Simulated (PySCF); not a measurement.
## What a change does: NMR shielding calculation on C4H9Al

System: C4H9Al, SMILES [AlH2][CH]1CCC1.
Method of run A: GIAO revPBE/pcSseg-1 NMR shielding, non-relativistic, IEF-PCM dichloromethane (PySCF 2.14.0).

The geometry comes from this level: GFN2-xTB. Text and figures count atoms from 1; the logs count them from 0 in places.

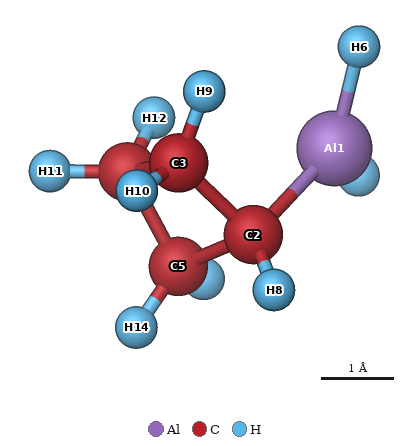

**Figure 1.** The input geometry (ball-and-stick view, seen at a tilt; atoms are numbered from 1 in the order of the input). Sticks mark near contacts.

The input, run A:
```
{"job": {"kind": "nmr", "xc": "revPBE", "basis": "pcSseg-1", "solvent": "dichloromethane", "pop": false}, "charge": 0, "multiplicity": 1}
Al     1.789374    -0.606109     0.345825
C      0.177786     0.441453     0.906881
C     -0.168391     1.165756    -0.418973
C     -0.842221    -0.124665    -0.878684
C     -0.950643    -0.569160     0.577701
H      2.845777     0.030644    -0.596532
H      1.873466    -2.127295     0.642233
H      0.004206     1.037748     1.807379
H      0.672874     1.513107    -1.032384
H     -0.874555     1.985598    -0.292674
H     -1.755117    -0.050608    -1.466551
H     -0.120034    -0.758701    -1.414940
H     -0.744383    -1.629387     0.772660
H     -1.908817    -0.308854     1.025892
```

The first line tells a small driver script what to run in PySCF; the rest is the geometry in Å.

Command:
```bash
OMP_NUM_THREADS=1 python <driver script> task.json out
```

Hardware: 1 CPU thread, shared host.

Output (run A):
```
coarse grid: 11552 points
cycle   1  E = -399.9565255159  dE =  2.808e-01  |g| = 5.395e-01  |ddm| = 3.326e+00
cycle   2  E = -399.7701268613  dE =  1.864e-01  |g| = 9.865e-01  |ddm| = 1.613e+00
cycle   3  E = -400.0406690790  dE = -2.705e-01  |g| = 8.815e-02  |ddm| = 1.153e+00
cycle   4  E = -400.0426377307  dE = -1.969e-03  |g| = 2.535e-02  |ddm| = 1.282e-01
cycle   5  E = -400.0427470800  dE = -1.093e-04  |g| = 1.407e-02  |ddm| = 3.410e-02
cycle   6  E = -400.0427954249  dE = -4.834e-05  |g| = 1.779e-03  |ddm| = 1.319e-02
cycle   7  E = -400.0427962750  dE = -8.501e-07  |g| = 4.002e-04  |ddm| = 2.824e-03
final grid: 105072 points
cycle   8  E = -400.0782295584  dE = -3.171e-05  |g| = 1.182e-02  |ddm| = 4.246e-02
cycle   9  E = -400.0781496866  dE =  7.987e-05  |g| = 2.100e-02  |ddm| = 3.143e-02
cycle  10  E = -400.0782657555  dE = -1.161e-04  |g| = 1.132e-03  |ddm| = 2.101e-02
cycle  11  E = -400.0782659740  dE = -2.186e-07  |g| = 4.168e-04  |ddm| = 1.245e-03
cycle  12  E = -400.0782660178  dE = -4.380e-08  |g| = 3.847e-05  |ddm| = 4.189e-04
cycle  13  E = -400.0782660181  dE = -3.054e-10  |g| = 1.141e-05  |ddm| = 5.355e-05
converged SCF energy = -400.0782660181

GIAO shielding tensors (ppm)
atom      isotropic    diamagn.    paramagn.     s11        s22        s33       span
  0 Al     282.258     794.355    -512.098    223.411    281.205    342.157    118.746
  1 C      158.093     250.064     -91.971    139.818    154.140    180.320     40.502
  2 C      152.698     248.273     -95.574    137.583    152.174    168.338     30.754
  3 C      151.597     250.574     -98.977    140.147    153.454    161.189     21.041
  4 C      152.677     248.255     -95.578    137.532    152.135    168.364     30.831
  5 H       26.368      29.502      -3.134     23.791     24.713     30.599      6.809
  6 H       26.368      29.504      -3.136     23.789     24.713     30.602      6.813
  7 H       29.671      31.170      -1.498     26.087     26.718     36.209     10.122
  8 H       29.196      30.639      -1.443     25.373     27.327     34.887      9.515
  9 H       29.086      30.610      -1.523     26.683     26.888     33.688      7.004
 10 H       29.442      29.795      -0.354     25.666     26.245     36.415     10.749
 11 H       30.359      31.120      -0.761     28.376     29.187     33.513      5.137
 12 H       29.198      30.636      -1.438     25.379     27.325     34.891      9.512
 13 H       29.086      30.607      -1.521     26.683     26.889     33.686      7.003
```

The input of run B differs as follows (lines with − go, lines with + come):
```diff
-"basis": "pcSseg-1"
-"solvent": "dichloromethane"
+"basis": "6-31G"
+"solvent": "methanol"
```

Predict how the results change.

The total energies belong to different models, so their difference says nothing on which is more stable or more accurate. The HOMO goes from −5.82 to −5.67 eV. The dipole moment goes from 1.11 to 1.31 D. Of all shieldings, the largest change is that of Al1, by +51.2 ppm. The number of SCF iterations is the same. The basis functions go from 137 to 67.

Output (run B):
```
coarse grid: 11552 points
cycle   1  E = -400.0208771652  dE =  3.299e-01  |g| = 5.183e-01  |ddm| = 3.297e+00
cycle   2  E = -399.8675277594  dE =  1.533e-01  |g| = 8.846e-01  |ddm| = 1.752e+00
cycle   3  E = -400.1010851366  dE = -2.336e-01  |g| = 6.615e-02  |ddm| = 1.217e+00
cycle   4  E = -400.1022649392  dE = -1.180e-03  |g| = 3.517e-02  |ddm| = 1.431e-01
cycle   5  E = -400.1025825497  dE = -3.176e-04  |g| = 7.213e-03  |ddm| = 4.269e-02
cycle   6  E = -400.1025980532  dE = -1.550e-05  |g| = 1.262e-03  |ddm| = 1.168e-02
cycle   7  E = -400.1025985187  dE = -4.655e-07  |g| = 4.869e-04  |ddm| = 2.256e-03
final grid: 105072 points
cycle   8  E = -400.0340084635  dE = -4.690e-06  |g| = 1.164e-02  |ddm| = 3.324e-02
cycle   9  E = -400.0339430743  dE =  6.539e-05  |g| = 1.900e-02  |ddm| = 3.720e-02
cycle  10  E = -400.0340460844  dE = -1.030e-04  |g| = 1.073e-03  |ddm| = 2.433e-02
cycle  11  E = -400.0340464021  dE = -3.178e-07  |g| = 2.284e-04  |ddm| = 1.362e-03
cycle  12  E = -400.0340464182  dE = -1.610e-08  |g| = 2.260e-05  |ddm| = 3.863e-04
cycle  13  E = -400.0340464184  dE = -1.462e-10  |g| = 1.070e-05  |ddm| = 5.700e-05
converged SCF energy = -400.0340464184

GIAO shielding tensors (ppm)
atom      isotropic    diamagn.    paramagn.     s11        s22        s33       span
  0 Al     333.413     795.031    -461.618    252.468    337.228    410.544    158.076
  1 C      169.894     246.379     -76.485    151.444    165.747    192.491     41.046
  2 C      166.973     246.926     -79.953    150.026    167.827    183.065     33.039
  3 C      165.566     249.284     -83.718    153.810    167.402    175.485     21.675
  4 C      166.949     246.905     -79.956    149.980    167.778    183.088     33.108
  5 H       26.581      30.023      -3.442     23.384     25.803     30.557      7.173
  6 H       26.582      30.024      -3.442     23.381     25.803     30.560      7.179
  7 H       30.591      30.469       0.121     26.576     27.389     37.807     11.231
  8 H       30.405      30.245       0.159     26.383     28.316     36.515     10.132
  9 H       30.125      31.121      -0.996     27.386     27.698     35.292      7.906
 10 H       30.631      30.473       0.158     26.783     27.089     38.021     11.238
 11 H       31.521      30.720       0.802     29.392     30.366     34.806      5.413
 12 H       30.406      30.240       0.166     26.390     28.312     36.517     10.127
 13 H       30.125      31.117      -0.991     27.389     27.697     35.290      7.902
```

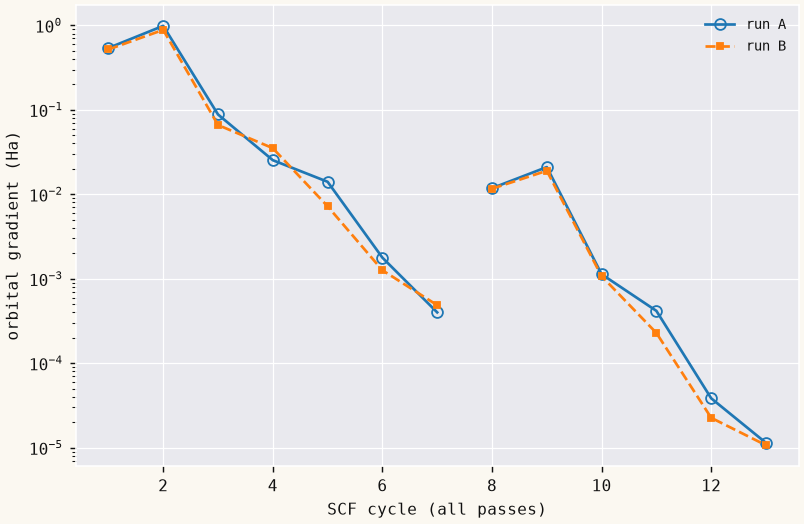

**Figure 2.** Convergence of the two runs: orbital gradient against the SCF cycle. A break in a curve parts two SCF passes (coarse and final grid). Run A takes 13 cycles in all, and run B takes 13.

The two runs side by side:

```csv
quantity,run A,run B
outcome,converged,converged
total energy (hartree),−400.078266,−400.034046
HOMO (eV),−5.82,−5.67
LUMO (eV),−1.64,−1.62
dipole moment (D),1.11,1.31
shielding of Al1 (ppm),282.3,333.4
shielding of C2 (ppm),158.1,169.9
shielding of C3 (ppm),152.7,167.0
shielding of C4 (ppm),151.6,165.6
shielding of C5 (ppm),152.7,166.9
shielding of H9 (ppm),29.2,30.4
shielding of H13 (ppm),29.2,30.4
SCF iterations,13,13
basis functions,137,67
wall time (shared host),14 s,7.2 s
```

Hardware for the timed runs behind this: one thread of Intel Xeon Platinum 8259CL. The machines were shared with other jobs.
